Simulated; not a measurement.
# Si$_{2}$H$_{7}$Br: nudged elastic band

- system: Si$_{2}$H$_{7}$Br
- method: RKS B3LYP-D4/def2-SVP

One setting was made poor on purpose. It belongs to a series of runs on one base structure; here: band between the two ends. Figures and captions count atoms from 1; the log counts them from 0 in places.

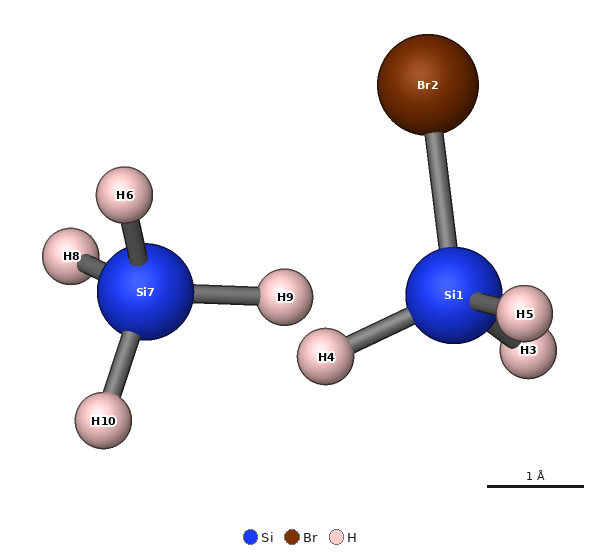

*The input geometry (ball-and-stick view, seen at a tilt; atoms are numbered from 1 in the order of the input).*

Bond lengths as drawn: Br–Si 2.24 Å and H–Si 1.49 Å.

**Input file**
```yaml
crystal:
  periodic: [false, false, false]
  atoms:
    - { symbol: Si, position_ang: [-1.977219, 0.100207, -0.538498] }
    - { symbol: Br, position_ang: [-1.569928, -2.100809, -0.413335] }
    - { symbol: H, position_ang: [-1.5332, 0.5952, -1.867942] }
    - { symbol: H, position_ang: [-1.222299, 0.78462, 0.543863] }
    - { symbol: H, position_ang: [-3.437249, 0.32281, -0.362769] }
    - { symbol: H, position_ang: [1.210311, -0.89615, 1.405424] }
    - { symbol: Si, position_ang: [1.94811, 0.056371, 0.53023] }
    - { symbol: H, position_ang: [3.381828, -0.342875, 0.440537] }
    - { symbol: H, position_ang: [1.346113, 0.04756, -0.834392] }
    - { symbol: H, position_ang: [1.853534, 1.433065, 1.096682] }
basis:
  gaussian: { orbitals: def2-SVP }
hamiltonian:
  xc: b3lyp
  dispersion: d4
neb:
  order_check: false
  images: 7
  f_tol: 0.05
  max_iterations: 60
  initial_path: linear
  final_atoms:
    - { symbol: Si, position_ang: [-1.19293355, 0.81913059, -0.2628376] }
    - { symbol: Br, position_ang: [-0.34804245, -2.95471181, -0.35463612] }
    - { symbol: H, position_ang: [-1.57104285, 0.0869899, -1.50471559] }
    - { symbol: H, position_ang: [-1.54125906, 2.26164121, -0.44065628] }
    - { symbol: H, position_ang: [-1.98340513, 0.28285487, 0.88354244] }
    - { symbol: H, position_ang: [0.60768581, -2.87957763, 0.70451377] }
    - { symbol: Si, position_ang: [1.11932224, 0.62377326, 0.16672384] }
    - { symbol: H, position_ang: [1.38874585, -0.43806432, 1.1824764] }
    - { symbol: H, position_ang: [1.86843685, 0.28630193, -1.07911727] }
    - { symbol: H, position_ang: [1.65249329, 1.911661, 0.70450642] }
```

Machine: 2 threads of AMD EPYC (Zen 3), 24 GiB of memory available, shared host.

Launched with:
```bash
dft run input.yaml --threads 2 --pin off --max-ram 3072MiB --backend cpu --events-out ev --progress --plain --runs-dir out
```

**What the program printed**
```
Engine: dft, x86_64-unknown-linux-gnu
Functional definition: B3LYP
  parameter a0 = 0.2
  parameter ax = 0.72
  parameter ac = 0.81
  exchange = (1 - a0 - ax)*slater_x + ax*b88_x + a0*exact_x
  correlation = (1 - ac)*vwn_rpa_c + ac*lyp_c
1067 factors; integrals over basis functions are off by at most 3.5e-4 eV
mean field evaluation 1: about -85904.1700 eV, gradient 1.2e1 eV
mean field evaluation 2: about -85904.6202 eV, gradient 3.5e0 eV
mean field evaluation 4: about -85904.6649 eV, gradient 3.0e-1 eV
mean field evaluation 8: about -85904.6679 eV, gradient 2.0e-3 eV
mean field -85904.66794582 eV, -3156.9383187335 hartree, gradient 3.7e-5 eV, S^2 0.000000; 0 other end points of the search recorded, 0 dependent functions left out
the calculation of the forces begins
reference -85904.66824018 eV, -3156.9383295512 hartree; 35, 35 occupied and 68, 68 virtual orbitals, 1067 factors
1069 factors; integrals over basis functions are off by at most 8.3e-4 eV
mean field evaluation 16: about -85903.8232 eV, gradient 3.2e-1 eV
mean field -85903.82475116 eV, -3156.9073319014 hartree, gradient 3.0e-5 eV, S^2 0.000000; 0 other end points of the search recorded, 0 dependent functions left out
[... from here on the field's lines of each further geometry are left out, up to the last ...]
NEB iter   1: max|band force component| = 1.036e1 eV/Å  barrier→ = 9.5435 eV  barrier← = 8.7166 eV  Δτ_max = 0.2000 Å  (215 SCF iters)
NEB iter   2: max|band force component| = 5.070e0 eV/Å  barrier→ = 5.9530 eV  barrier← = 5.1261 eV  Δτ_max = 0.2000 Å  (191 SCF iters)
NEB iter   3: max|band force component| = 2.401e0 eV/Å  barrier→ = 4.5059 eV  barrier← = 3.6791 eV  Δτ_max = 0.2000 Å  (182 SCF iters)
NEB iter   4: max|band force component| = 1.364e0 eV/Å  barrier→ = 3.8269 eV  barrier← = 3.0000 eV  Δτ_max = 0.2000 Å  (178 SCF iters)
NEB iter   5: max|band force component| = 8.314e-1 eV/Å  barrier→ = 3.2988 eV  barrier← = 2.4720 eV  Δτ_max = 0.2000 Å  (171 SCF iters)
NEB iter   6: max|band force component| = 1.284e0 eV/Å  barrier→ = 3.0246 eV  barrier← = 2.1977 eV  CI = image 4  Δτ_max = 0.2000 Å  (172 SCF iters)
NEB iter   7: max|band force component| = 1.106e0 eV/Å  barrier→ = 3.0103 eV  barrier← = 2.1834 eV  CI = image 4  Δτ_max = 0.2000 Å  (162 SCF iters)
NEB iter   8: max|band force component| = 9.494e-1 eV/Å  barrier→ = 2.7634 eV  barrier← = 1.9366 eV  CI = image 4  Δτ_max = 0.2000 Å  (161 SCF iters)
NEB iter   9: max|band force component| = 5.905e-1 eV/Å  barrier→ = 2.6223 eV  barrier← = 1.7955 eV  CI = image 4  Δτ_max = 0.2000 Å  (160 SCF iters)
NEB iter  10: max|band force component| = 4.367e-1 eV/Å  barrier→ = 2.5339 eV  barrier← = 1.7071 eV  CI = image 4  Δτ_max = 0.1229 Å  (155 SCF iters)
NEB iter  11: max|band force component| = 3.250e-1 eV/Å  barrier→ = 2.4934 eV  barrier← = 1.6665 eV  CI = image 4  Δτ_max = 0.1842 Å  (154 SCF iters)
NEB iter  12: max|band force component| = 2.853e-1 eV/Å  barrier→ = 2.4785 eV  barrier← = 1.6517 eV  CI = image 4  Δτ_max = 0.1970 Å  (154 SCF iters)
NEB iter  13: max|band force component| = 2.841e-1 eV/Å  barrier→ = 2.4695 eV  barrier← = 1.6427 eV  CI = image 4  Δτ_max = 0.1957 Å  (157 SCF iters)
NEB iter  14: max|band force component| = 2.384e-1 eV/Å  barrier→ = 2.4651 eV  barrier← = 1.6383 eV  CI = image 4  Δτ_max = 0.1956 Å  (155 SCF iters)
NEB iter  15: max|band force component| = 1.268e-1 eV/Å  barrier→ = 2.4626 eV  barrier← = 1.6357 eV  CI = image 4  Δτ_max = 0.0531 Å  (153 SCF iters)
NEB iter  16: max|band force component| = 8.865e-2 eV/Å  barrier→ = 2.4618 eV  barrier← = 1.6350 eV  CI = image 4  Δτ_max = 0.0584 Å  (151 SCF iters)
NEB iter  17: max|band force component| = 5.793e-2 eV/Å  barrier→ = 2.4616 eV  barrier← = 1.6347 eV  CI = image 4  Δτ_max = 0.0327 Å  (153 SCF iters)
the calculation of the forces begins
reference -85903.83704815 eV, -3156.9077838073 hartree; 35, 35 occupied and 68, 68 virtual orbitals, 1071 factors
1067 factors; integrals over basis functions are off by at most 9.4e-4 eV
mean field evaluation 896: about -85902.1399 eV, gradient 3.3e-1 eV
mean field -85902.14282107 eV, -3156.8455221105 hartree, gradient 7.7e-6 eV, S^2 0.000000; 1 other end points of the search recorded, 0 dependent functions left out
the calculation of the forces begins
reference -85902.14309917 eV, -3156.8455323305 hartree; 35, 35 occupied and 68, 68 virtual orbitals, 1067 factors
NEB iter  18: max|band force component| = 3.738e-2 eV/Å  barrier→ = 2.4615 eV  barrier← = 1.6346 eV  CI = image 4  Δτ_max = 0.0000 Å  (310 SCF iters)
```

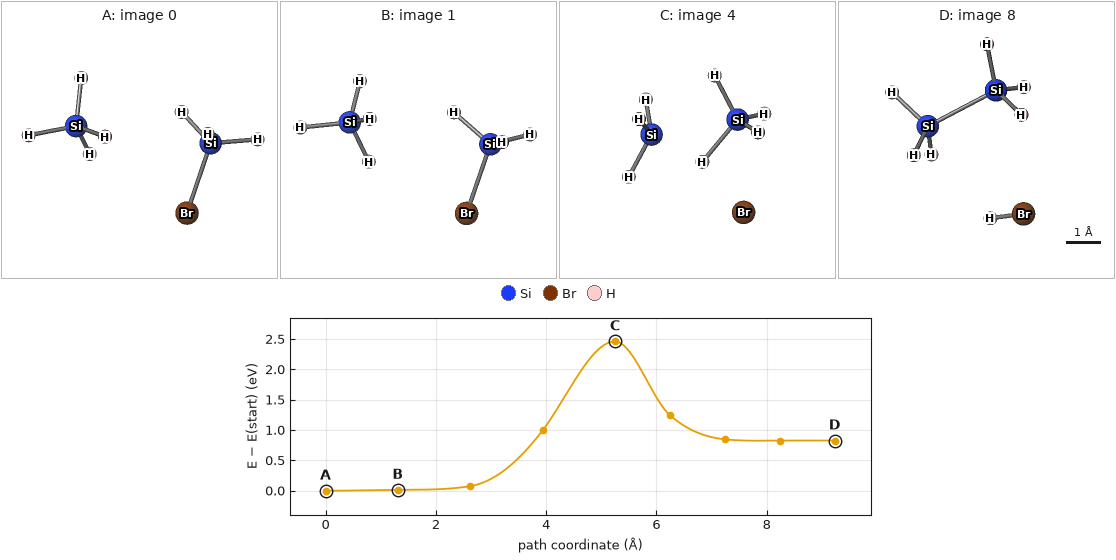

*Images of the last band (counted from 0; ball-and-stick, seen at a tilt) above the energy along the path; the line is a cubic interpolation that uses the forces.*

The highest image is number 4, 2.461 eV above the start and 1.635 eV above the end (the climbing image); the end lies 0.827 eV above the start. The path is 9.24 Å long. The band converged in 18 iterations.

```
Total energy: -85902.51223027 eV, -3156.8590976485 hartree
Atom 0 at    -1.222805     0.242345    -0.233479 Å, force    -0.007410    -0.008530     0.005671 eV/Å
Atom 1 at    -0.853799    -2.587371    -0.145981 Å, force    -0.003764    -0.002313    -0.001031 eV/Å
Atom 2 at    -1.662132    -0.003109    -1.621185 Å, force     0.002646    -0.004810    -0.001109 eV/Å
Atom 3 at    -0.815088     1.693750    -0.178225 Å, force     0.000650     0.009022    -0.000081 eV/Å
Atom 4 at    -2.117569     0.023301     0.920241 Å, force    -0.000289     0.001919    -0.003770 eV/Å
Atom 5 at     0.049818    -0.842707     0.015813 Å, force     0.000954     0.007091     0.002919 eV/Å
Atom 6 at     1.369417     0.250831     0.258223 Å, force     0.013808    -0.004994    -0.004278 eV/Å
Atom 7 at     2.276980    -0.905298     0.467735 Å, force    -0.003130     0.005120    -0.003473 eV/Å
Atom 8 at     1.723000     1.030238    -0.955327 Å, force    -0.001710    -0.000399     0.004478 eV/Å
Atom 9 at     1.252180     1.098019     1.471985 Å, force    -0.001753    -0.002104     0.000675 eV/Å
Dipole moment:     0.343524     0.960228     0.059703 e Å
this run last wrote the band of iteration 18 to [file]
```

**The last band as extended XYZ (Å, eV, eV/Å)**
```
10
Properties=species:S:1:pos:R:3:forces:R:3 image=0 energy=-85904.97342
Si   -1.9772    0.1002   -0.5385   -0.0087   0.0083  -0.0072
Br   -1.5699   -2.1008   -0.4133   -0.0041   0.0052  -0.0029
H    -1.5332    0.5952   -1.8679   -0.0056  -0.0056   0.0110
H    -1.2223    0.7846    0.5439   -0.0005  -0.0018   0.0019
H    -3.4372    0.3228   -0.3628    0.0144  -0.0071  -0.0040
H     1.2103   -0.8962    1.4054    0.0122   0.0131  -0.0051
Si    1.9481    0.0564    0.5302   -0.0147  -0.0036  -0.0091
H     3.3818   -0.3429    0.4405   -0.0058  -0.0013   0.0007
H     1.3461    0.0476   -0.8344    0.0117   0.0007   0.0179
H     1.8535    1.4331    1.0967    0.0011  -0.0080  -0.0032
10
Properties=species:S:1:pos:R:3:forces:R:3 image=1 energy=-85904.96004
Si   -2.0735    0.0938   -0.5755   -0.0045  -0.0075   0.0057
Br   -1.7538   -2.1024   -0.2595    0.0007   0.0069  -0.0050
H    -2.0943    0.3674   -2.0359    0.0029   0.0018  -0.0018
H    -0.9585    0.8331    0.0705    0.0005   0.0039   0.0059
H    -3.3689    0.4791    0.0428   -0.0036  -0.0005  -0.0028
H     1.1897   -1.0820    0.9603    0.0007  -0.0015   0.0050
Si    2.0490    0.0624    0.5528   -0.0050   0.0049  -0.0027
H     3.4853   -0.3047    0.7092    0.0067   0.0017  -0.0008
H     1.7785    0.4070   -0.8725    0.0023  -0.0068   0.0006
H     1.7463    1.2464    1.4077   -0.0007  -0.0027  -0.0042
10
Properties=species:S:1:pos:R:3:forces:R:3 image=2 energy=-85904.89829
Si   -1.9449    0.0479   -0.5501   -0.0552  -0.0067  -0.0093
Br   -1.5319   -2.1508   -0.3805   -0.0468   0.0186  -0.0306
H    -2.5268    0.2914   -1.8924   -0.0807   0.0349  -0.0185
H    -0.6909    0.8327   -0.4098   -0.0135  -0.0585  -0.0099
H    -2.8832    0.4239    0.5378   -0.0527   0.0141  -0.0255
H     0.8434   -0.9108    0.5623    0.0668  -0.0369   0.0427
Si    1.9175    0.1113    0.5390    0.0469   0.0002   0.0152
H     3.2020   -0.5391    0.9162    0.0849   0.0486   0.0188
H     2.0276    0.6959   -0.8292    0.0187  -0.0183   0.0141
H     1.5872    1.1977    1.5065    0.0316   0.0040   0.0031
10
Properties=species:S:1:pos:R:3:forces:R:3 image=3 energy=-85903.98027
Si   -1.5908    0.0340   -0.3873   -0.3886  -0.2225  -0.1145
Br   -1.2282   -2.2513   -0.2812   -0.2820   0.2792  -0.1374
H    -2.0696    0.1358   -1.7778   -0.4466   0.1189  -0.0989
H    -0.6616    1.2120   -0.2668    0.0797  -0.4748  -0.0024
H    -2.5175    0.2124    0.7494   -0.3507   0.0909  -0.0843
H     0.4592   -0.6961    0.2314    0.4256   0.1293   0.1712
Si    1.6412    0.1596    0.3959    0.2656  -0.0547   0.0890
H     2.7027   -0.8254    0.6958    0.4700   0.1403   0.1020
H     1.8844    0.9079   -0.8710    0.0913  -0.0294   0.0436
H     1.3802    1.1110    1.5113    0.1357   0.0228   0.0318
10
Properties=species:S:1:pos:R:3:forces:R:3 image=4 energy=-85902.51195
Si   -1.2228    0.2423   -0.2335   -0.0074  -0.0085   0.0057
Br   -0.8538   -2.5874   -0.1460   -0.0038  -0.0023  -0.0010
H    -1.6621   -0.0031   -1.6212    0.0026  -0.0048  -0.0011
H    -0.8151    1.6938   -0.1782    0.0006   0.0090  -0.0001
H    -2.1176    0.0233    0.9202   -0.0003   0.0019  -0.0038
H     0.0498   -0.8427    0.0158    0.0010   0.0071   0.0029
Si    1.3694    0.2508    0.2582    0.0138  -0.0050  -0.0043
H     2.2770   -0.9053    0.4677   -0.0031   0.0051  -0.0035
H     1.7230    1.0302   -0.9553   -0.0017  -0.0004   0.0045
H     1.2522    1.0980    1.4720   -0.0018  -0.0021   0.0007
10
Properties=species:S:1:pos:R:3:forces:R:3 image=5 energy=-85903.72865
Si   -1.1049    0.4948   -0.1555    0.1157   0.2642   0.0164
Br   -0.6871   -2.8397   -0.1099    0.0924  -0.2152   0.0135
H    -1.6105   -0.0119   -1.4627    0.1070   0.0164   0.0655
H    -1.1179    1.9801   -0.1639   -0.2206   0.2505  -0.0277
H    -1.9421   -0.0051    0.9713    0.1070   0.0198  -0.0323
H    -0.0521   -1.5318   -0.0109   -0.1023  -0.5888  -0.0154
Si    1.2625    0.4068    0.1805   -0.0914   0.1046  -0.0087
H     2.0641   -0.8491    0.3224   -0.2209   0.0069  -0.0345
H     1.7716    1.1546   -1.0027    0.1050   0.0723   0.0159
H     1.4165    1.2013    1.4313    0.1080   0.0694   0.0074
10
Properties=species:S:1:pos:R:3:forces:R:3 image=6 energy=-85904.12695
Si   -1.1203    0.7055   -0.0996   -0.0069   0.0420   0.0003
Br   -0.7681   -3.1244   -0.1310   -0.0027  -0.0265  -0.0001
H    -1.5689    0.0716   -1.3705    0.0080   0.0076  -0.0051
H    -1.4677    2.1572   -0.1245   -0.0322   0.0105  -0.0025
H    -1.8016    0.0577    1.0559    0.0055   0.0067   0.0053
H     0.2612   -2.1379    0.0018    0.0284  -0.0829   0.0024
Si    1.2212    0.5842    0.1279    0.0044   0.0170   0.0025
H     1.7294   -0.8253    0.1864   -0.0512   0.0067  -0.0056
H     1.8766    1.2484   -1.0357    0.0229   0.0102  -0.0001
H     1.6381    1.2629    1.3890    0.0239   0.0087   0.0030
10
Properties=species:S:1:pos:R:3:forces:R:3 image=7 energy=-85904.14751
Si   -1.1677    0.8141   -0.0071    0.0012  -0.0014   0.0092
Br   -0.6723   -3.1063   -0.5667    0.0364   0.0137   0.0183
H    -1.6709    0.1862   -1.2596   -0.0031  -0.0034  -0.0071
H    -1.5161    2.2665   -0.0217   -0.0011   0.0065   0.0001
H    -1.8211    0.1774    1.1730    0.0009  -0.0004  -0.0042
H     0.5740   -2.6363   -0.0433   -0.0361  -0.0123  -0.0156
Si    1.1733    0.6110    0.1512   -0.0002  -0.0076   0.0046
H     1.5707   -0.7846    0.5173    0.0002   0.0034  -0.0018
H     1.8239    0.9480   -1.1490    0.0019   0.0033  -0.0043
H     1.7061    1.5239    1.2056   -0.0001  -0.0017   0.0009
10
Properties=species:S:1:pos:R:3:forces:R:3 image=8 energy=-85904.14658
Si   -1.2061    0.8393    0.0634   -0.0003   0.0027  -0.0005
Br   -0.4173   -2.8048   -0.9677    0.0057  -0.0001   0.0036
H    -1.7296    0.3987   -1.2607   -0.0014  -0.0002   0.0013
H    -1.5569    2.2795    0.2542    0.0005  -0.0025  -0.0023
H    -1.8681    0.0477    1.1413    0.0017   0.0019  -0.0001
H     0.6524   -2.9548   -0.0328   -0.0048  -0.0026  -0.0047
Si    1.1376    0.5872    0.1758   -0.0021   0.0017   0.0025
H     1.5084   -0.6713    0.8904    0.0015   0.0004  -0.0006
H     1.7379    0.5490   -1.1899   -0.0011   0.0002   0.0008
H     1.7417    1.7295    0.9258    0.0003  -0.0015   0.0000
```

**Results in brief**

- outcome: converged
- highest image above the start: 2.462 eV
- highest image above the end: 1.635 eV
- wall time: 4.1 min (CPU time 7.9 min)
- peak memory: 0.26 GiB

**Notes**

A deliberately poor setting: straight start. Whether the highest image is a saddle point, and of what order, was not checked.
